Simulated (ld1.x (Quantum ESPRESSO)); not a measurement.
**A PAW potential for Au, from input to tests**

Aim: build the potential from the settings below, then test how well it stands in for the atom: other configurations, scattering, ghost states and the plane-wave cutoff that it needs.

Method: ld1.x (Quantum ESPRESSO) 7.5, LDA (PZ), scalar-relativistic.

### 1 Settings

The settings as typed:

| Item | Value |
| --- | --- |
| element | gold (Au, Z = 79) |
| type | PAW |
| frozen core | [Xe] 4f14 |
| valence charge | 11 |
| reference configuration | 5d10 6s0.5 6p0.5 |
| partial waves | 6s (bound): rcut 2.15, rcutus 2.75 bohr; 6s channel at 0.85 Ry: rcut 2.15, rcutus 2.75 bohr; 6p (bound): rcut 2.30, rcutus 3.10 bohr; 6p channel at 0.25 Ry: rcut 2.30, rcutus 3.10 bohr; 5d (bound): rcut 1.50, rcutus 2.10 bohr; 5d channel at 1 Ry: rcut 1.50, rcutus 2.10 bohr |
| local potential | all-electron potential smoothed inside 1.75 bohr (lloc = -1) |
| core correction | Bessel-smoothed model core, default radius (core density twice the valence density) |
| augmentation charge | GAUSS, radius 1.65 bohr |

### 2 Generating the potential

Au.in reads:

```
 &input
   title='Au', zed=79., rel=1, dft='PZ', iswitch=3,
   config='[Xe] 4f14 5d10 6s0.5 6p0.5',
   nld=3, rlderiv=3.35, eminld=-3.0, emaxld=5.0, deld=0.02
 /
 &inputp
   pseudotype=3, lpaw=.true., tm=.true., lloc=-1, rcloc=1.75,
   nlcc=.true., new_core_ps=.true.,
   which_augfun='GAUSS', rmatch_augfun=1.65,
   file_pseudopw='Au.UPF', file_wfcaegen='ae.wfc', file_wfcncgen='nc.wfc', file_beta='beta', file_chi='chi', file_wfcusgen='us.wfc'
 /
6
6S  1  0   0.50   0.00  2.15  2.75  0.0
6S  1  0   0.00   0.85  2.15  2.75  0.0
6P  2  1   0.50   0.00  2.30  3.10  0.0
6P  2  1   0.00   0.25  2.30  3.10  0.0
5D  3  2  10.00   0.00  1.50  2.10  0.0
5D  3  2   0.00   1.00  1.50  2.10  0.0
 &test
   configts(1)='5d10 6s0.5 6p0.5'
 /
```

On the command line:

```console
$ ld1.x < Au.in > Au.out
```

What the program wrote to Au.out (without the banner and most projector matrices):

```text
     Program LD1 v.7.5
     --------------------------- All-electron run ----------------------------

     Au
     scalar relativistic calculation

     atomic number is 79.00
     dft =PZ   lsd =0 sic =0 latt =0  beta=0.20 tr2=1.0E-14
     Exchange-correlation= PZ
                           (   1   1   0   0   0   0   0)
     mesh =1279 r(mesh) = 100.03820 a.u. xmin = -7.00 dx = 0.01250
     1 Ry =  13.60569312 eV, c = 137.03599908

     n l     nl                  e(Ry)          e(Ha)          e(eV)
     1 0     1S 1( 2.00)     -5933.1630     -2966.5815    -80724.7954
     2 0     2S 1( 2.00)     -1046.9989      -523.4994    -14245.1451
     2 1     2P 1( 6.00)      -905.3951      -452.6975    -12318.5278
     3 0     3S 1( 2.00)      -247.1575      -123.5787     -3362.7485
     3 1     3P 1( 6.00)      -206.0965      -103.0482     -2804.0857
     4 0     4S 1( 2.00)       -53.6623       -26.8312      -730.1128
     4 1     4P 1( 6.00)       -40.1958       -20.0979      -546.8917
     3 2     3D 1(10.00)      -162.1903       -81.0952     -2206.7121
     5 0     5S 1( 2.00)        -8.0788        -4.0394      -109.9174
     5 1     5P 1( 6.00)        -4.4988        -2.2494       -61.2097
     4 2     4D 1(10.00)       -24.0343       -12.0171      -327.0032
     4 3     4F 1(14.00)        -6.0797        -3.0398       -82.7184
     5 2     5D 1(10.00)        -0.6042        -0.3021        -8.2208
     6 0     6S 1( 0.50)        -0.5099        -0.2549        -6.9372
     6 1     6P 1( 0.50)        -0.1133        -0.0567        -1.5416

     final scf error:  2.6E-15 reached in  35 iterations

     Etot =  -38002.546523 Ry,  -19001.273261 Ha, -517050.985881 eV

     Ekin =   42520.621844 Ry,   21260.310922 Ha,  578522.532203 eV
     Encl =  -94583.696640 Ry,  -47291.848320 Ha,-1286876.750924 eV
     Eh   =   14764.054812 Ry,    7382.027406 Ha,  200875.199019 eV
     Exc  =    -703.526538 Ry,    -351.763269 Ha,   -9571.966179 eV

     normalization and overlap integrals

     s(1S/1S) =  1.000000  <r> =   0.0169  <r2> =    0.0004  r(max) =   0.0104
     s(2S/2S) =  1.000000  <r> =   0.0712  <r2> =    0.0060  r(max) =   0.0604
     s(2P/2P) =  1.000000  <r> =   0.0643  <r2> =    0.0050  r(max) =   0.0501
     s(3S/3S) =  1.000000  <r> =   0.1840  <r2> =    0.0387  r(max) =   0.1704
     s(3P/3P) =  1.000000  <r> =   0.1852  <r2> =    0.0398  r(max) =   0.1683
     s(4S/4S) =  1.000000  <r> =   0.4073  <r2> =    0.1872  r(max) =   0.3841
     s(4P/4P) =  1.000000  <r> =   0.4339  <r2> =    0.2140  r(max) =   0.4038
     s(3D/3D) =  1.000000  <r> =   0.1677  <r2> =    0.0329  r(max) =   0.1378
     s(5S/5S) =  1.000000  <r> =   0.9258  <r2> =    0.9623  r(max) =   0.8441
     s(5P/5P) =  1.000000  <r> =   1.0720  <r2> =    1.3018  r(max) =   0.9565
     s(4D/4D) =  1.000000  <r> =   0.4586  <r2> =    0.2431  r(max) =   0.4088
     s(4F/4F) =  1.000000  <r> =   0.4987  <r2> =    0.3016  r(max) =   0.3746
     s(5D/5D) =  1.000000  <r> =   1.6088  <r2> =    3.1287  r(max) =   1.2129
     s(6S/6S) =  1.000000  <r> =   2.7973  <r2> =    9.0051  r(max) =   2.2946
     s(6P/6P) =  1.000000  <r> =   4.6392  <r2> =   25.8373  r(max) =   3.4231

     ------------------------ End of All-electron run ------------------------

     --------------------- Generating PAW atomic setup --------------------

      Generating local potential from pseudized AE potential:
      Matching radius rcloc =   1.7500

      Local pseudo, rcloc= 1.743 Estimated cut-off energy=     8.35 Ry

      Computing core charge for nlcc:

       r > 1.02 : true rho core
      Core charge pseudized with two Bessel functions
      Integrated core pseudo-charge :  19.51
      Wfc-us  6S rcutus= 2.733  Estimated cut-off energy=     6.30 Ry
      Wfc-us  6S rcutus= 2.733  Estimated cut-off energy=    10.00 Ry
      Wfc-us  6P rcutus= 3.097  Estimated cut-off energy=     7.68 Ry
      Wfc-us  6P rcutus= 3.097  Estimated cut-off energy=     8.28 Ry
      Wfc-us  5D rcutus= 2.076  Estimated cut-off energy=    27.20 Ry
      Wfc-us  5D rcutus= 2.076  Estimated cut-off energy=    45.06 Ry

     Required augmentation: GAUSS   radius:    1.650000
     Message from routine us2paw:
     GAUSS augmentation functions are ususally harder than BESSEL; use BESSEL instead unless you have discontinuity in local potential

     Estimated PAW energy = -753.742129 Ryd

     The PAW screened D coefficients
     2.44675     2.31201     0.00000     0.00000     0.00000     0.00000
     2.31201     2.21555     0.00000     0.00000     0.00000     0.00000
     0.00000     0.00000     0.25365     0.29265     0.00000     0.00000
     0.00000     0.00000     0.29265     0.33849     0.00000     0.00000
     0.00000     0.00000     0.00000     0.00000    -0.51365    -0.17274
     0.00000     0.00000     0.00000     0.00000    -0.17274    -0.35909

     The PAW descreened D coefficients (US)
    -0.85527    -0.70766     0.00000     0.00000     0.00000     0.00000
    -0.70766    -0.57758     0.00000     0.00000     0.00000     0.00000
     0.00000     0.00000    -0.26454    -0.30285     0.00000     0.00000
     0.00000     0.00000    -0.30285    -0.34676     0.00000     0.00000
     0.00000     0.00000     0.00000     0.00000     2.25810     0.68947
     0.00000     0.00000     0.00000     0.00000     0.68947    -0.76497

     ------------------- End of pseudopotential generation -------------------

     [... the all-electron block is printed once more ...]


     Computing logarithmic derivative in   3.35960
     Computing logarithmic derivative in   3.35960
     Computing the partial wave expansion
     R is outside the sphere for l=    0 j= 0.00
     R is outside the sphere for l=    0 j= 0.00
     R is outside the sphere for l=    1 j= 0.00
     R is outside the sphere for l=    1 j= 0.00
     R is outside the sphere for l=    2 j= 0.00
     R is outside the sphere for l=    2 j= 0.00

     ---------------------- Testing the pseudopotential ----------------------

     Au
     scalar relativistic calculation

     atomic number is 79.00   valence charge is 11.00
     dft = SLA  PZ   NOGX NOGC   lsd =0 sic =0 latt =0  beta=0.20 tr2=1.0E-14
     mesh =1279 r(mesh) = 100.03820 xmin = -7.00 dx = 0.01250

     n l     nl             e AE (Ry)        e PS (Ry)    De AE-PS (Ry)
     3 2     5D   1(10.00)       -0.60422       -0.60422        0.00000
     1 0     6S   1( 0.50)       -0.50988       -0.50988        0.00000
     2 1     6P   1( 0.50)       -0.11330       -0.11330        0.00000

     eps = 1.3E-16  iter =  4

     Etot =  -38002.546523 Ry,  -19001.273261 Ha, -517050.985881 eV
     Etotps =  -753.742141 Ry,    -376.871071 Ha,  -10255.184265 eV

     Ekin =     162.199681 Ry,      81.099841 Ha,    2206.839085 eV
     Encl =    -275.844055 Ry,    -137.922028 Ha,   -3753.049568 eV
     Ehrt =      63.428763 Ry,      31.714382 Ha,     862.992289 eV
     Ecxc =    -703.526530 Ry,    -351.763265 Ha,   -9571.966070 eV
     (Ecc =     -44.980388 Ry,     -22.490194 Ha,    -611.989356 eV)

     ---------------------- End of pseudopotential test ----------------------
```

It took 2.8 s on 1 thread, shared host. (Generation and the later configuration tests together.)

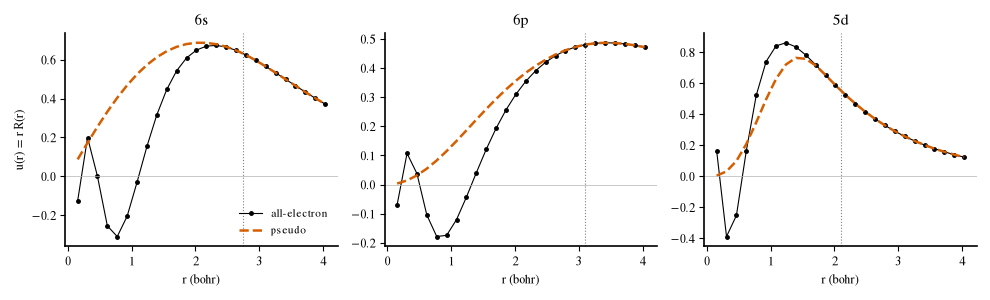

Bound waves of the atom and their pseudo partners (6s, 6p, 5d), with the matching radii dotted. The curves join 26 sampled radii, too few to resolve the innermost nodes.

### 3 Testing the new file in other configurations

Au.test.in reads:

```
 &input
   title='Au', zed=79., rel=1, dft='PZ', iswitch=2,
   config='[Xe] 4f14 5d10 6s0.5 6p0.5'
 /
 &test
   file_pseudo='Au.UPF', nconf=10,
   configts(1)='5d10 6s0.5 6p0.5',
   configts(2)='5d10 6s1 6p0',
   configts(3)='5d10 6s0 6p0',
   configts(4)='5d9 6s0 6p0',
   configts(5)='5d9 6s2 6p0',
   configts(6)='5d10 6s0.5 6p0',
   configts(7)='5d10 6s0 6p1',
   configts(8)='5d9 6s1 6p1',
   configts(9)='5d10 6s0.5 6p0.5', lsdts(9)=1,
   configts(10)='5d10 6s1 6p0', lsdts(10)=1
 /
```

On the command line:

```console
$ ld1.x < Au.test.in > Au.test.out
```

Au.test.out, the pseudopotential blocks:

```text
     ---------------------- Testing the pseudopotential ----------------------

     Au
     scalar relativistic calculation

     atomic number is 79.00   valence charge is 11.00
     dft =SLA  PZ   NOGX NOGC   lsd =0 sic =0 latt =0  beta=0.20 tr2=1.0E-14
     mesh =1279 r(mesh) = 100.03820 xmin = -7.00 dx = 0.01250

     n l     nl             e AE (Ry)        e PS (Ry)    De AE-PS (Ry)
     3 2     5D   1(10.00)       -0.60422       -0.60422        0.00000
     1 0     6S   1( 0.50)       -0.50988       -0.50988        0.00000
     2 1     6P   1( 0.50)       -0.11330       -0.11330        0.00000

     eps = 1.3E-16  iter =  4

     Etot =  -38002.546523 Ry,  -19001.273261 Ha, -517050.985881 eV
     Etotps =  -753.742141 Ry,    -376.871071 Ha,  -10255.184265 eV

     Ekin =     162.199681 Ry,      81.099841 Ha,    2206.839085 eV
     Encl =    -275.844055 Ry,    -137.922028 Ha,   -3753.049568 eV
     Ehrt =      63.428763 Ry,      31.714382 Ha,     862.992289 eV
     Ecxc =    -703.526530 Ry,    -351.763265 Ha,   -9571.966070 eV
     (Ecc =     -44.980388 Ry,     -22.490194 Ha,    -611.989356 eV)

     ---------------------- End of pseudopotential test ----------------------

     ---------------------- Testing the pseudopotential ----------------------

     Au
     [...]
     n l     nl             e AE (Ry)        e PS (Ry)    De AE-PS (Ry)
     3 2     5D   1(10.00)       -0.52309       -0.52291       -0.00018
     1 0     6S   1( 1.00)       -0.44762       -0.44845        0.00083
     2 1     6P   1( 0.00)       -0.06516       -0.06544        0.00028

     eps = 3.2E-17  iter = 11

     Etot =  -38002.740594 Ry,  -19001.370297 Ha, -517053.626358 eV
     Etotps =  -753.936423 Ry,    -376.968211 Ha,  -10257.827602 eV
     dEtot_ae =      -0.194071 Ry
     dEtot_ps =      -0.194282 Ry,   Delta E=       0.000210 Ry

     [...]
     ---------------------- End of pseudopotential test ----------------------

     ---------------------- Testing the pseudopotential ----------------------

     Au
     [...]
     n l     nl             e AE (Ry)        e PS (Ry)    De AE-PS (Ry)
     3 2     5D   1(10.00)       -1.14806       -1.14788       -0.00017
     1 0     6S   1( 0.00)       -0.99979       -0.99569       -0.00410
     2 1     6P   1( 0.00)       -0.50634       -0.50426       -0.00208

     eps = 2.8E-15  iter = 15

     Etot =  -38002.022189 Ry,  -19001.011095 Ha, -517043.851962 eV
     Etotps =  -753.218760 Ry,    -376.609380 Ha,  -10248.063300 eV
     dEtot_ae =       0.524333 Ry
     dEtot_ps =       0.523381 Ry,   Delta E=       0.000952 Ry

     [...]
     ---------------------- End of pseudopotential test ----------------------

     ---------------------- Testing the pseudopotential ----------------------

     Au
     [...]
     n l     nl             e AE (Ry)        e PS (Ry)    De AE-PS (Ry)
     3 2     5D   1( 9.00)       -2.03052       -2.03679        0.00627  !
     1 0     6S   1( 0.00)       -1.70315       -1.70028       -0.00288
     2 1     6P   1( 0.00)       -1.08926       -1.08794       -0.00132

     eps = 4.0E-15  iter =  9

     Etot =  -38000.441906 Ry,  -19000.220953 Ha, -517022.351110 eV
     Etotps =  -751.635722 Ry,    -375.817861 Ha,  -10226.524977 eV
     dEtot_ae =       2.104617 Ry
     dEtot_ps =       2.106419 Ry,   Delta E=      -0.001802 Ry

     [...]
     ---------------------- End of pseudopotential test ----------------------

     ---------------------- Testing the pseudopotential ----------------------

     Au
     [...]
     n l     nl             e AE (Ry)        e PS (Ry)    De AE-PS (Ry)
     3 2     5D   1( 9.00)       -0.67311       -0.67485        0.00175
     1 0     6S   1( 2.00)       -0.51174       -0.51407        0.00233
     2 1     6P   1( 0.00)       -0.09155       -0.09929        0.00774  !

     eps = 4.1E-15  iter = 14

     Etot =  -38002.622901 Ry,  -19001.311451 Ha, -517052.025067 eV
     Etotps =  -753.819974 Ry,    -376.909987 Ha,  -10256.243241 eV
     dEtot_ae =      -0.076379 Ry
     dEtot_ps =      -0.077833 Ry,   Delta E=       0.001455 Ry

     [...]
     ---------------------- End of pseudopotential test ----------------------

     ---------------------- Testing the pseudopotential ----------------------

     Au
     [...]
     n l     nl             e AE (Ry)        e PS (Ry)    De AE-PS (Ry)
     3 2     5D   1(10.00)       -0.82550       -0.82545       -0.00005
     1 0     6S   1( 0.50)       -0.71616       -0.71547       -0.00068
     2 1     6P   1( 0.00)       -0.27471       -0.27440       -0.00031

     eps = 3.8E-15  iter = 10

     Etot =  -38002.450479 Ry,  -19001.225240 Ha, -517049.679143 eV
     Etotps =  -753.646104 Ry,    -376.823052 Ha,  -10253.877614 eV
     dEtot_ae =       0.096043 Ry
     dEtot_ps =       0.096037 Ry,   Delta E=       0.000006 Ry

     [...]
     ---------------------- End of pseudopotential test ----------------------

     ---------------------- Testing the pseudopotential ----------------------

     Au
     [...]
     n l     nl             e AE (Ry)        e PS (Ry)    De AE-PS (Ry)
     3 2     5D   1(10.00)       -0.67520       -0.67586        0.00067
     1 0     6S   1( 0.00)       -0.56243       -0.56126       -0.00117
     2 1     6P   1( 1.00)       -0.14804       -0.14776       -0.00027

     eps = 9.1E-15  iter = 12

     Etot =  -38002.343813 Ry,  -19001.171907 Ha, -517048.227878 eV
     Etotps =  -753.539579 Ry,    -376.769789 Ha,  -10252.428267 eV
     dEtot_ae =       0.202709 Ry
     dEtot_ps =       0.202562 Ry,   Delta E=       0.000147 Ry

     [...]
     ---------------------- End of pseudopotential test ----------------------
```

3 tests gave no usable energy difference (5d9 6s1 6p1); the test run stopped with "negative rho".

Excitation and ionisation energies from 5d10 6s0.5 6p0.5, with the error of the potential.

```csv
valence configuration,charge,ΔE all-electron (eV),error AE − PS (meV)
5d10 6s1 6p0,0,-2.640,+2.9
5d10 6s0 6p0,+1,7.134,+13
5d9 6s0 6p0,+2,28.635,-25
5d9 6s2 6p0,0,-1.039,+20
5d10 6s0.5 6p0,+0.5,1.307,+0.1
5d10 6s0 6p1,0,2.758,+2.0
```

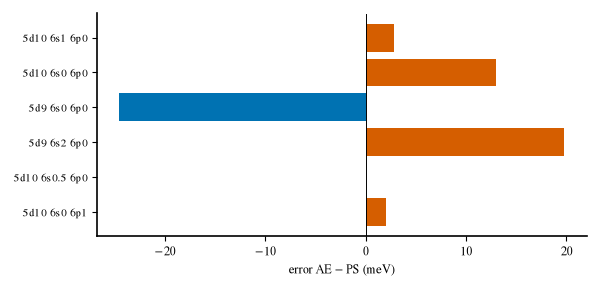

Error of the potential in each test configuration.

### 4 Scattering by logarithmic derivatives

Taken from the files of the generation run. The phase is arctan(r·u′/u) with u = r·R, unwrapped, with energies in Ry. A pole is an energy at which the radial function vanishes at the test radius. The pseudo phase is shifted by a multiple of π to meet the all-electron one at the reference energy. Levels narrower than the energy grid can be missing from the poles. The last column is the largest difference on the grid between −1 and +1 Ry.

| channel | radius (bohr) | reference (Ry) | poles AE | poles PS | window around the reference with phases within 0.05 rad (Ry) | largest difference near zero (rad) |
| --- | --- | --- | --- | --- | --- | --- |
| s | 3.36 | -0.51 | 0.09, 4.92 | 0.09, 4.79 | the whole range | 0.000 |
| p | 3.36 | -0.11 | 1.15 | 1.16 | below 3.1 | 0.003 |
| d | 3.36 | -0.60 | -0.52, 3.01 | -0.52, 2.89 | below 3.5 | 0.000 |

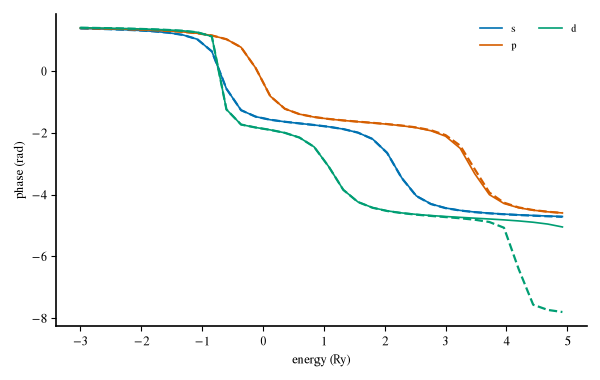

All-electron (solid) and pseudo (dashed) phases against energy.

### 5 Plane-wave convergence, by spherical Bessel functions

A separate test, outside the generator: the pseudo-atom's Hamiltonian at the reference potential is diagonalised in spherical Bessel functions j_l(qr) that vanish at 20 bohr, with q² up to the cutoff.

All-electron valence levels (Ry): 6s -0.5099, 6p -0.1133, 5d -0.6042. The lowest levels of each channel (Ry) by cutoff; the last column sums, over occupied levels, occupation times the distance from the level at 400 Ry. A positive value at high cutoff is not a bound level.

```csv
cutoff (Ry),s #1,s #2,p #1,d #1,f #1,Σ f·Δε (mRy)
8,-0.5099,-0.0242,-0.1133,-0.3204,0.0928,2838.3
12,-2.3319,-0.5099,-0.1133,-0.5206,0.0928,836.4
15,-3.5216,-0.5099,-0.1133,-0.5652,0.0928,390.2
21,-4.9491,-0.5099,-0.1133,-0.6013,0.0928,29.4
25,-5.1584,-0.5099,-0.1133,-0.6034,0.0928,8.1
35,-5.3779,-0.5099,-0.1133,-0.6039,0.0928,3.1
40,-5.4036,-0.5099,-0.1133,-0.6041,0.0928,0.9
50,-5.4138,-0.5099,-0.1133,-0.6042,0.0928,0.5
400,-5.4149,-0.5099,-0.1133,-0.6042,0.0928,0.0
```

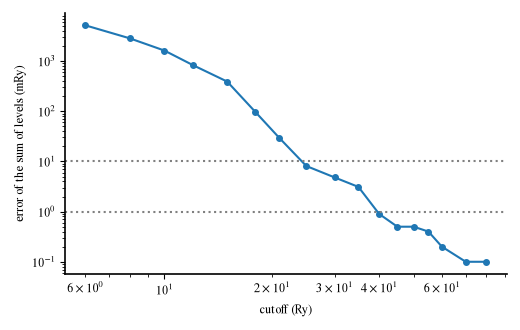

Occupation-weighted error of the valence levels against the cutoff; the dotted lines mark 10 and 1 mRy.

The sum stays within 10 mRy from 25 Ry and within 1 mRy from 40 Ry. The sum leaves out empty levels, which can need more. Ghost test: ghost state, bound below the all-electron valence or empty levels of the same l: s at -73.7 eV.

### 6 Outcome

```
                                                quantity                                        value
               cutoffs for 10 and 1 mRy, occupied levels                              25 Ry and 40 Ry
                                            bound ghosts                               s at -73.67 eV
                            largest test error (AE − PS)  -25 meV, for 5d9 6s0 6p0 (3 tests unsolved)
largest phase difference near zero energy, channels read                                    0.003 rad
         lowest eigenvalue of the overlap (Bessel basis)                                    0.213 (s)
```

**Reading.** A bound ghost (s) makes it unfit for use: electrons can fall into a state that the atom doesn't have. By total energies transferability is good where solved: the largest error is 25 meV on 28.6 eV, for 5d9 6s0 6p0. Atomic tests can pass in spite of a ghost, since they solve only for the levels asked. The test run broke off, so later configurations gave nothing; the verdict rests on few tests. The potential is soft on the atom at that tolerance: the looser tolerance needs 25 Ry. The slowest occupied level is 5d: taken alone it needs 25 Ry to come within 1 mRy, against 6 Ry or less for 6s. Near zero energy the phases of the channels with partial waves agree within 0.003 rad. These are tests on the free atom; a crystal test is still owed.
